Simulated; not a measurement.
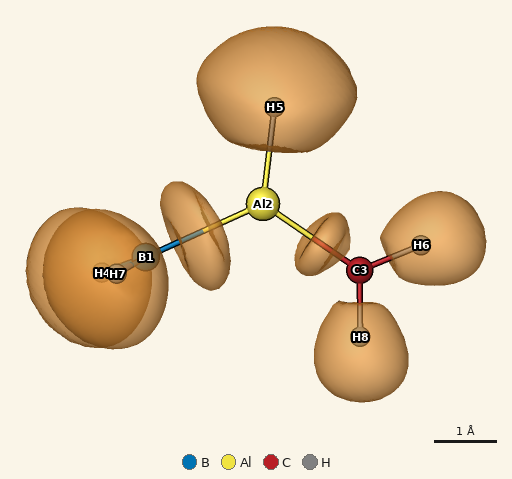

Figure 1: CH5AlB (doublet). Isosurface of the electron localisation function at 0.85 (orange), seen at a tilt. Only the valence region is drawn (cores and ρ < 0.01 e/Å³ removed).

Geometry: PBE0-D4/def2-TZVP.

The calculation used UKS PBE0-D4/def2-TZVPP.

```yaml
atoms:
  - { symbol: B, position_ang: [-1.8256, 1.0061, -1.0249] }
  - { symbol: Al, position_ang: [0.1808, 0.6885, -0.4133] }
  - { symbol: C, position_ang: [0.6250, -0.5791, 0.9762] }
  - { symbol: H, position_ang: [-2.3472, 0.3824, -1.9087] }
  - { symbol: H, position_ang: [1.3817, 1.4932, -1.0879] }
  - { symbol: H, position_ang: [1.6416, -0.7670, 1.3201] }
  - { symbol: H, position_ang: [-2.5374, 1.8357, -0.5276] }
  - { symbol: H, position_ang: [-0.0995, -1.1915, 1.5114] }
```

> Describe the localisation domains.

At this value the surface marks out one region between bonded Al–B atoms (shared pairs), one region between bonded Al–C atoms (shared pairs) and five regions around hydrogen nuclei.

Values along some short contacts:
C–Al (1.93 Å): the ELF peaks at about 0.95 between the atoms: a polar covalent bond. Al–B (2.12 Å): the ELF peaks at about 1 between the atoms (a shared electron pair).

Time and hardware: the PBE0-D4/def2-TZVPP run behind this (8 atoms in its input) took 6.5 s of wall time on 2 threads of Intel Xeon Platinum 8175M. The command was `dft run in.yaml --threads 2 --pin off --events-out ev --progress --plain --max-ram 4352MiB`. The host was shared, and the program was a development build.
